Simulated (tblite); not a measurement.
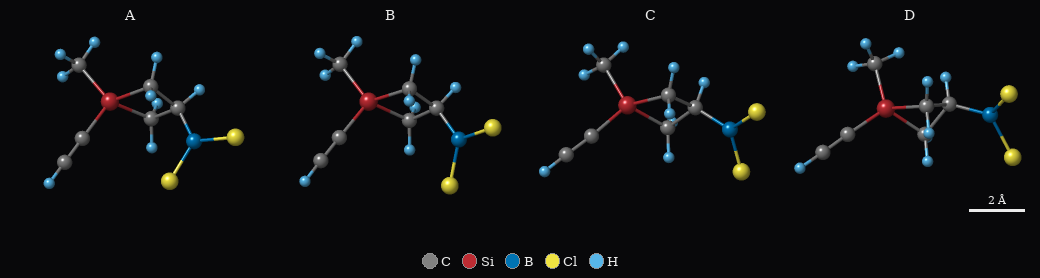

4 geometries from one relaxation of C6H9BCl2Si, in shuffled order. Style: ball-and-stick. Shown at a tilt.

These are results of GFN2-xTB geometry optimisation, gas phase (tblite), not measurements. 

### Order the frames from highest to lowest energy.

D, C, B, A. They are steps 0, 67, 125, 169, at +152.1 kJ/mol, +3.95 kJ/mol, +1.90 kJ/mol relative to the last. After 169 geometry steps the energy has fallen by 152.1 kJ/mol. The largest move after the best rigid fit is that of a Cl atom, 2.84 Å. Largest moves by element: Cl 2.84 Å, H 1.40 Å, B 1.30 Å, C 0.88 Å, Si 0.31 Å. Some distances before and after: C–C 2.081 → 2.384 Å, B–Cl 1.859 → 1.723 Å, C–Si 1.831 → 1.911 Å, C–Si 1.804 → 1.852 Å. Bond angles that change, for instance: C–C–C 86.6° → 99.7°, Si–C–H 108.0° → 116.7°, H–C–H 115.9° → 107.2°. Among other motions, torsion angles change about C–C by about 55°, C–C by about 55°, C–Si by about 50°. The run took 7.8 s on 1 thread of Intel(R) Xeon(R) Processor @ 2.50GHz, on a shared host.
